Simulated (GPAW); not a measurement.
# Local fields in the sheet polarisability of ZnBr2 (1T monolayer)

Aim: the sheet polarisability of ZnBr2 (1T monolayer), with and without local fields.

Main program and level: GPAW 26.7.0; LDA and many-body steps on it, plane waves.

### 1. Set-up

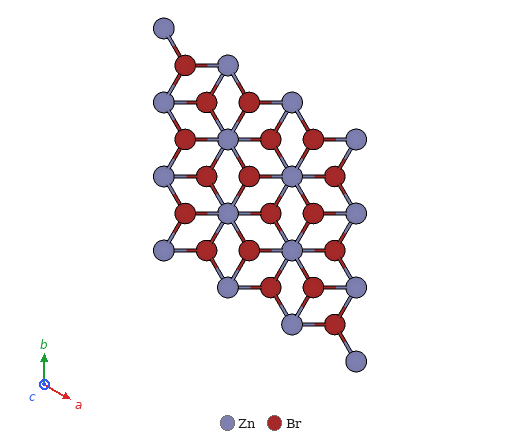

Start, viewed from above; zinc blue, bromine red. 3×3×1 cells are drawn. Some periodic images of atoms are drawn too.

The cell holds 3 atoms: 1 Zn and 2 Br. Cell: a = 3.660 Å, b = 3.660 Å, c = 13.800 Å, α = 90.0°, β = 90.0°, γ = 120.0°. Vacuum lies along c.

Structure file:

```xyz
3
Lattice="3.6599 0.0000 0.0000 -1.8299 3.1695 0.0000 0.0000 0.0000 13.8000" Properties=species:S:1:pos:R:3
Zn    0.0000    0.0000    6.9000
Br    0.0000    2.1130    8.3573
Br    1.8299    1.0565    5.4427
```

The structure was relaxed with LDA. The runs that relaxed it are not among those shown.

### 2. Empty states on the mesh, 15×15×1 mesh, 212 bands

This step: GPAW 26.7.0; DFT, LDA, plane waves, PAW.

The sums over transitions need many empty states on a uniform mesh; this step solves for them.

Input file run.py:

```python
import json
import numpy as np
from gpaw.mpi import world
from gpaw import GPAW

calc = GPAW('gs.gpw').fixed_density(kpts={'size': (15, 15, 1), 'gamma': True},
    nbands=247,
    convergence={'bands': 212},
    txt='nscf.txt')
calc.write('full.gpw', mode='all')
res = {}
kpts = calc.get_ibz_k_points()
res['kpts'] = kpts
res['eigenvalues'] = [calc.get_eigenvalues(kpt=k) for k in range(len(kpts))]
res['n_electrons'] = calc.get_number_of_electrons()

if world.rank == 0:
    with open('result.json', 'w') as f:
        json.dump(res, f, default=lambda x: x.tolist())
```

Command:

```bash
> mpirun -n 8 gpaw python run.py
```

Numbers of over 12 decimals in the logs are rounded to 6 here.

The program printed:

```text
Diagonalizing LCAO Hamiltonian
Converting LCAO to pw mode
convergence criteria:
- Maximum integral of absolute [eigenst]ate change: 4e-08 eV^2 / valence electron
maximum number of iterations: 100

SCF iterations
|iter     |     time |      energy | eigst |  dens |
|iter:   1|  |             | +4.72 |       |
|iter:   2|  |             | +3.46 |       |
|iter:   3|  |             | +2.38 |       |
[...]
|iter:  15|  |             | -6.88 |       |
|iter:  16|  |             | -7.27 |       |
|iter:  17|  |             | -7.59c|       |
SCF steps: 17
  __  _  _
 | _ |_)|_||  |
 |__||  | ||/\| - 26.7.0

Input parameters:
  mode=PW(ecut=600.0),
  convergence={'bands': 212},
  gpts=array([21, 21, 80]),
  kpts=MonkhorstPack(size=(15, 15, 1), gamma=True),
  maxiter=100,
  nbands=247,
  occupations=Occupations(name='fermi-dirac', width=0.001, fixmagmom=False),
  parallel={},
  xc=XC(name='LDA')
# Writing to full.gpw (mode='all')
  [... matrices ...]

timing:  # [seconds]
  Total: 0.755  # ━━━━━━━━━━━━━━━━━━━━━━━━━━━━━━━━━━━━━━━━━━━━━━━━━━━━━━━━━━━
```

The job ended after 3.3 min (8 MPI ranks of Intel Xeon Platinum 8375C at 2.90GHz (Ice Lake), shared host; peak memory 2.3 GiB).

Numbers from this step:

| Property | Result |
| --- | --- |
| gap | 3.422 eV |
| k of the valence top | 0.0667, 0, 0 |
| k of the conduction bottom | 0.4667, 0, 0 |
| least direct gap | 3.664 eV |
| k points computed | 27 |
| lowest point of the top converged band, above the valence top | 66.3292 eV |

On this mesh the gap is 3.422 eV.

### 3. RPA response

The response function is computed on a frequency grid, with local fields up to the given cutoff.

This step: linear response, RPA, on LDA, plane waves, PAW.

Input file run.py:

```python
import json
import numpy as np
from gpaw.mpi import world
from gpaw.response.df import DielectricFunction

df = DielectricFunction('full.gpw',
    ecut=50,
    nbands=212,
    eta=0.2,
    frequencies={'type': 'nonlinear', 'domega0': 0.05, 'omega2': 10.0},
    intraband=False,
    truncation='2D',
    txt='df.txt')
res = {'optical': {}, 'eels': []}
for d in 'x':
    y0, y = df.get_polarizability(direction=d, xc='RPA', filename=None)
    res['optical'][d] = [y0.real, y0.imag, y.real, y.imag]
res['w'] = df.get_frequencies()
for q_c in [[0.0666666667, 0, 0], [0.2, 0, 0], [0.4666666667, 0, 0], [0.8, 0, 0], [1.2, 0, 0]]:
    res['eels'].append(df.get_eels_spectrum(q_c=q_c, xc='RPA', filename=None))

if world.rank == 0:
    with open('result.json', 'w') as f:
        json.dump(res, f, default=lambda x: x.tolist())
```

Command:

```bash
> mpirun -n 8 gpaw python run.py
```

The program printed:

```text
Using integrator: PointIntegrator
NonLinearFrequencyDescriptor(from 0.000 to 84.961 eV, 377 points)
Nonperiodic BCs:  [False False  True]
Using integrator: PointIntegrator
NonLinearFrequencyDescriptor(from 0.000 to 84.961 eV, 377 points)
Nonperiodic BCs:  [False False  True]

Calculating chi0 body with:
    Ground state adapter containing:
    Number of spins: 1
    Number of kpoints: 225
    Number of irreducible kpoints: 27
    Number of completely occupied states: 13
    Number of partially occupied states: 13
    Occupied states memory: 6.998291015625 M / cpu

    Linear response parametrization:
    q_c: [0.0, 0.0, 0.0]
    Number of frequency points: 377
    Planewave cutoff: 50.0
    Number of bands: 212
    Number of planewaves: 123
    Broadening (eta): 0.2
    comm.size: 8
    kncomm.size: 8
    blockcomm.size: 1

    Memory estimate of potentially large arrays:
        chi0_wGG: 87.030533 M / cpu
Integrating chi0 body.

Symmetries of q_c:
    Direct symmetries (Uq -> q): 12
    Indirect symmetries (TUq -> q): 0
In total 12 allowed symmetries.

  [... matrices ...]
27 groups of equivalent kpoints. 88.0% reduction.

Integral kind: spectral function

Calculating chi0 optical extensions with:
    Ground state adapter containing:
    Number of spins: 1
    Number of kpoints: 225
    Number of irreducible kpoints: 27
    Number of completely occupied states: 13
    Number of partially occupied states: 13
    Occupied states memory: 6.998291015625 M / cpu

    Linear response parametrization:
    Number of frequency points: 377
    Planewave cutoff: 50.0
    Number of bands: 212
    Number of planewaves: 123
    Broadening (eta): 0.2
Integrating chi0 head and wings.

Symmetries of q_c:
    Direct symmetries (Uq -> q): 12
    Indirect symmetries (TUq -> q): 0
In total 12 allowed symmetries.

  [... matrices ...]
27 groups of equivalent kpoints. 88.0% reduction.

Integral kind: spectral function wings

Calculating chi0 body with:
    Ground state adapter containing:
    Number of spins: 1
    Number of kpoints: 225
    Number of irreducible kpoints: 27
    Number of completely occupied states: 13
    Number of partially occupied states: 13
    Occupied states memory: 6.998291015625 M / cpu

    Linear response parametrization:
    q_c: [0.0666666667, 0.0, 0.0]
    Number of frequency points: 377
    Planewave cutoff: 50.0
    Number of bands: 212
    Number of planewaves: 123
    Broadening (eta): 0.2
    comm.size: 8
    kncomm.size: 8
    blockcomm.size: 1

    Memory estimate of potentially large arrays:
        chi0_wGG: 87.030533 M / cpu
Integrating chi0 body.

Symmetries of q_c:
    Direct symmetries (Uq -> q): 2
    Indirect symmetries (TUq -> q): 0
In total 2 allowed symmetries.

  [... matrices ...]
120 groups of equivalent kpoints. 46.666667% reduction.

Integral kind: spectral function

[... 4 further calls ...]
```

Run time: 3.5 min. Hardware: 8 MPI ranks; peak memory 5.1 GiB.

Numbers from this step:

```
static polarisability of the sheet (Å) : 1.775
the same without local fields          : 2.075
```

The static value is 1.77.

The Im polarisability of the sheet has structure finer than the step of the table below, so its rows give means over 2.5 eV, whole bins alone (the curve runs from 0 to 39.8 eV). Peaks (eV: height): xx, no local fields 5.60: 4.09, 6.40: 4.26; xx, local fields 5.60: 3.41, 6.40: 3.70.

RPA, broadening 0.2 eV. The Im polarisability of the sheet by photon energy; means over each step:

```
photon energy (eV)  xx, no local fields (Å)  xx, local fields (Å)
               2.5                    0.106                0.0919
               5.0                     2.34                  1.95
               7.5                     3.23                  2.68
              10.0                     2.08                  1.67
              12.5                    0.960                 0.910
              15.0                    0.511                 0.513
              17.5                    0.312                 0.306
              20.0                    0.216                 0.226
              22.5                    0.163                 0.196
              25.0                    0.102                 0.150
              27.5                   0.0722                 0.118
              30.0                   0.0558                0.0981
              32.5                   0.0437                0.0871
              35.0                   0.0356                0.0736
              37.5                   0.0268                0.0533
```

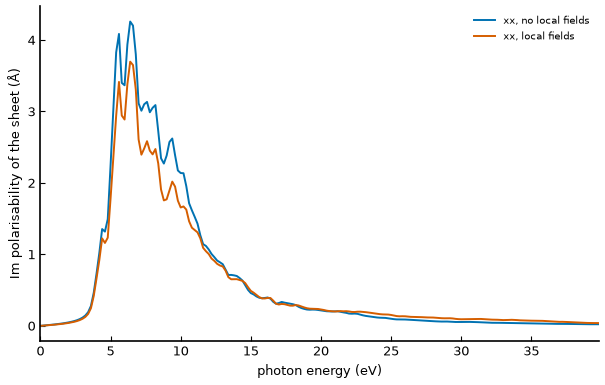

Im polarisability of the sheet, plotted against photon energy.

### 4. RPA response, local-field cutoff (15×15×1 mesh, 212 bands, screening to 15 eV, broadening 0.2 eV)

run.py: that of step 3 with these lines changed.

```diff
@@ -6,3 +6,3 @@
 df = DielectricFunction('full.gpw',
-    ecut=50,
+    ecut=15,
     nbands=212,
@@ -18,3 +18,3 @@
 res['w'] = df.get_frequencies()
-for q_c in [[0.0666666667, 0, 0], [0.2, 0, 0], [0.4666666667, 0, 0], [0.8, 0, 0], [1.2, 0, 0]]:
+for q_c in [[0.4666666667, 0, 0]]:
     res['eels'].append(df.get_eels_spectrum(q_c=q_c, xc='RPA', filename=None))
```

Command:

```bash
> mpirun -n 8 gpaw python run.py
```

The program printed:

```text
Using integrator: PointIntegrator
NonLinearFrequencyDescriptor(from 0.000 to 84.961 eV, 377 points)
Nonperiodic BCs:  [False False  True]
Using integrator: PointIntegrator
NonLinearFrequencyDescriptor(from 0.000 to 84.961 eV, 377 points)
Nonperiodic BCs:  [False False  True]

Calculating chi0 body with:
    Ground state adapter containing:
    Number of spins: 1
    Number of kpoints: 225
    Number of irreducible kpoints: 27
    Number of completely occupied states: 13
    Number of partially occupied states: 13
    Occupied states memory: 6.998291015625 M / cpu

    Linear response parametrization:
    q_c: [0.0, 0.0, 0.0]
    Number of frequency points: 377
    Planewave cutoff: 15.0
    Number of bands: 212
    Number of planewaves: 15
    Broadening (eta): 0.2
    comm.size: 8
    kncomm.size: 8
    blockcomm.size: 1

    Memory estimate of potentially large arrays:
        chi0_wGG: 1.294327 M / cpu
Integrating chi0 body.

Symmetries of q_c:
    Direct symmetries (Uq -> q): 12
    Indirect symmetries (TUq -> q): 0
In total 12 allowed symmetries.

  [... matrices ...]
27 groups of equivalent kpoints. 88.0% reduction.

Integral kind: spectral function

Calculating chi0 optical extensions with:
    Ground state adapter containing:
    Number of spins: 1
    Number of kpoints: 225
    Number of irreducible kpoints: 27
    Number of completely occupied states: 13
    Number of partially occupied states: 13
    Occupied states memory: 6.998291015625 M / cpu

    Linear response parametrization:
    Number of frequency points: 377
    Planewave cutoff: 15.0
    Number of bands: 212
    Number of planewaves: 15
    Broadening (eta): 0.2
Integrating chi0 head and wings.

Symmetries of q_c:
    Direct symmetries (Uq -> q): 12
    Indirect symmetries (TUq -> q): 0
In total 12 allowed symmetries.

  [... matrices ...]
27 groups of equivalent kpoints. 88.0% reduction.

Integral kind: spectral function wings

Calculating chi0 body with:
    Ground state adapter containing:
    Number of spins: 1
    Number of kpoints: 225
    Number of irreducible kpoints: 27
    Number of completely occupied states: 13
    Number of partially occupied states: 13
    Occupied states memory: 6.998291015625 M / cpu

    Linear response parametrization:
    q_c: [0.4666666667, 0.0, 0.0]
    Number of frequency points: 377
    Planewave cutoff: 15.0
    Number of bands: 212
    Number of planewaves: 24
    Broadening (eta): 0.2
    comm.size: 8
    kncomm.size: 8
    blockcomm.size: 1

    Memory estimate of potentially large arrays:
        chi0_wGG: 3.3134765625 M / cpu
Integrating chi0 body.

Symmetries of q_c:
    Direct symmetries (Uq -> q): 2
    Indirect symmetries (TUq -> q): 0
In total 2 allowed symmetries.

  [... matrices ...]
120 groups of equivalent kpoints. 46.666667% reduction.

Integral kind: spectral function
```

The job ended after 79 s (8 MPI ranks; peak memory 3.4 GiB).

Numbers from this step:

```
static polarisability of the sheet (Å) : 2.030
the same without local fields          : 2.075
```

The static value is 2.03.

### 5. RPA response, fewer bands (15×15×1 mesh, 18 bands, screening to 50 eV, broadening 0.2 eV)

run.py: that of step 4 with these lines changed.

```diff
@@ -6,4 +6,4 @@
 df = DielectricFunction('full.gpw',
-    ecut=15,
-    nbands=212,
+    ecut=50,
+    nbands=18,
     eta=0.2,
@@ -18,3 +18,3 @@
 res['w'] = df.get_frequencies()
-for q_c in [[0.4666666667, 0, 0]]:
+for q_c in []:
     res['eels'].append(df.get_eels_spectrum(q_c=q_c, xc='RPA', filename=None))
```

Command:

```bash
> mpirun -n 8 gpaw python run.py
```

The program printed:

```text
Using integrator: PointIntegrator
NonLinearFrequencyDescriptor(from 0.000 to 24.258 eV, 243 points)
Nonperiodic BCs:  [False False  True]
Using integrator: PointIntegrator
NonLinearFrequencyDescriptor(from 0.000 to 24.258 eV, 243 points)
Nonperiodic BCs:  [False False  True]

Calculating chi0 body with:
    Ground state adapter containing:
    Number of spins: 1
    Number of kpoints: 225
    Number of irreducible kpoints: 27
    Number of completely occupied states: 13
    Number of partially occupied states: 13
    Occupied states memory: 6.998291015625 M / cpu

    Linear response parametrization:
    q_c: [0.0, 0.0, 0.0]
    Number of frequency points: 243
    Planewave cutoff: 50.0
    Number of bands: 18
    Number of planewaves: 123
    Broadening (eta): 0.2
    comm.size: 8
    kncomm.size: 8
    blockcomm.size: 1

    Memory estimate of potentially large arrays:
        chi0_wGG: 56.096603 M / cpu
Integrating chi0 body.

Symmetries of q_c:
    Direct symmetries (Uq -> q): 12
    Indirect symmetries (TUq -> q): 0
In total 12 allowed symmetries.

  [... matrices ...]
27 groups of equivalent kpoints. 88.0% reduction.

Integral kind: spectral function

Calculating chi0 optical extensions with:
    Ground state adapter containing:
    Number of spins: 1
    Number of kpoints: 225
    Number of irreducible kpoints: 27
    Number of completely occupied states: 13
    Number of partially occupied states: 13
    Occupied states memory: 6.998291015625 M / cpu

    Linear response parametrization:
    Number of frequency points: 243
    Planewave cutoff: 50.0
    Number of bands: 18
    Number of planewaves: 123
    Broadening (eta): 0.2
Integrating chi0 head and wings.

Symmetries of q_c:
    Direct symmetries (Uq -> q): 12
    Indirect symmetries (TUq -> q): 0
In total 12 allowed symmetries.

  [... matrices ...]
27 groups of equivalent kpoints. 88.0% reduction.

Integral kind: spectral function wings
```

Run time: 12 s. Hardware: 8 MPI ranks; peak memory 3 GiB.

This step gave:

* static polarisability of the sheet (Å): 1.541
* the same without local fields: 1.684

### 6. RPA response, scissors (15×15×1 mesh, 212 bands, screening to 50 eV, broadening 0.2 eV)

run.py: that of step 5 with these lines changed.

```diff
@@ -7,3 +7,3 @@
     ecut=50,
-    nbands=18,
+    nbands=212,
     eta=0.2,
@@ -12,2 +12,3 @@
     truncation='2D',
+    eshift=1.0,
     txt='df.txt')
```

Command:

```bash
> mpirun -n 8 gpaw python run.py
```

The program printed:

```text
Using integrator: PointIntegrator
NonLinearFrequencyDescriptor(from 0.000 to 84.961 eV, 377 points)
Nonperiodic BCs:  [False False  True]
Using integrator: PointIntegrator
NonLinearFrequencyDescriptor(from 0.000 to 84.961 eV, 377 points)
Nonperiodic BCs:  [False False  True]

Calculating chi0 body with:
    Ground state adapter containing:
    Number of spins: 1
    Number of kpoints: 225
    Number of irreducible kpoints: 27
    Number of completely occupied states: 13
    Number of partially occupied states: 13
    Occupied states memory: 6.998291015625 M / cpu

[...]
Number of spins: 1
    Number of kpoints: 225
    Number of irreducible kpoints: 27
    Number of completely occupied states: 13
    Number of partially occupied states: 13
    Occupied states memory: 6.998291015625 M / cpu

    Linear response parametrization:
    Number of frequency points: 377
    Planewave cutoff: 50.0
    Number of bands: 212
    Number of planewaves: 123
    Broadening (eta): 0.2
Integrating chi0 head and wings.

Symmetries of q_c:
    Direct symmetries (Uq -> q): 12
    Indirect symmetries (TUq -> q): 0
In total 12 allowed symmetries.

  [... matrices ...]
27 groups of equivalent kpoints. 88.0% reduction.

Integral kind: spectral function wings
```

Run time: 40 s. Hardware: 8 MPI ranks; peak memory 4.5 GiB.

Numbers from this step:

* static polarisability of the sheet (Å): 1.568
* the same without local fields: 1.820

The static value is 1.57.

### 7. RPA response, unknown integration mode (15×15×1 mesh, 212 bands, screening to 30 eV, broadening 0.2 eV)

run.py: that of step 6 with these lines changed.

```diff
@@ -6,3 +6,3 @@
 df = DielectricFunction('full.gpw',
-    ecut=50,
+    ecut=30,
     nbands=212,
@@ -12,3 +12,3 @@
     truncation='2D',
-    eshift=1.0,
+    integrationmode='gaussian',
     txt='df.txt')
```

Command:

```bash
> mpirun -n 8 gpaw python run.py
```

The program printed:

```text

--- the script ended with ---
ValueError: Integration mode "gaussian" not implemented.
```

The job ended after 15 s (8 MPI ranks; peak memory 1.4 GiB).

The run stopped with an error after 15 s.

The program's words: ValueError: Integration mode "gaussian" not implemented.

The fault put into this input: unknown integration mode.

### 8. The runs together

Times are wall times on 8 MPI ranks of Intel Xeon Platinum 8375C at 2.90GHz (Ice Lake), shared host, good to a factor of about two.

The polarisability of a sheet is α = (ε − 1) L / 4π, with L the height of the cell, and does not depend on L.

```
                                                                                              run  static polarisability (Å)  without local fields     time
                                                                                     RPA response                       1.77                  2.07  3.5 min
RPA response, local-field cutoff (15×15×1 mesh, 212 bands, screening to 15 eV, broadening 0.2 eV)                       2.03                  2.07     79 s
        RPA response, fewer bands (15×15×1 mesh, 18 bands, screening to 50 eV, broadening 0.2 eV)                       1.54                  1.68     12 s
          RPA response, scissors (15×15×1 mesh, 212 bands, screening to 50 eV, broadening 0.2 eV)                       1.57                  1.82     40 s
```

### 9. What came out

```
RPA response                                                                                      : static polarisability (Å) 1.77
RPA response, local-field cutoff (15×15×1 mesh, 212 bands, screening to 15 eV, broadening 0.2 eV) : static polarisability (Å) 2.03
RPA response, fewer bands (15×15×1 mesh, 18 bands, screening to 50 eV, broadening 0.2 eV)         : static polarisability (Å) 1.54
RPA response, scissors (15×15×1 mesh, 212 bands, screening to 50 eV, broadening 0.2 eV)           : static polarisability (Å) 1.57
```

In the optical limit the electronic static polarisability (Å) is 1.77, against 2.07 without local fields. RPA response, local-field cutoff (15×15×1 mesh, 212 bands, screening to 15 eV, broadening 0.2 eV): static polarisability (Å) = 2.03. RPA response, fewer bands (15×15×1 mesh, 18 bands, screening to 50 eV, broadening 0.2 eV): static polarisability (Å) = 1.54. RPA response, scissors (15×15×1 mesh, 212 bands, screening to 50 eV, broadening 0.2 eV): static polarisability (Å) = 1.57. ε(0) converges slowly with a Γ-centred mesh, and this one is not shown settled. Unless a shift is named, the levels are those of the density functional, and only a kernel with a long-range part can bind an exciton.

[Paths, hosts, dates, memory and timing lines, banners, echoed tables and standing remarks are left out of the program output.]

[Logs are printed without paths, hosts, clocks, repeated set-up lines and the standing remarks that a program may print on its own settings, such as how far it seeks lower states.]

[Runs of the session that timed out or met a known fault of the program may be left out.]

[Hosts, paths, dates, database ids (printed as entryN), source tags and the programs' standing remarks are cut or masked in the printed files.]
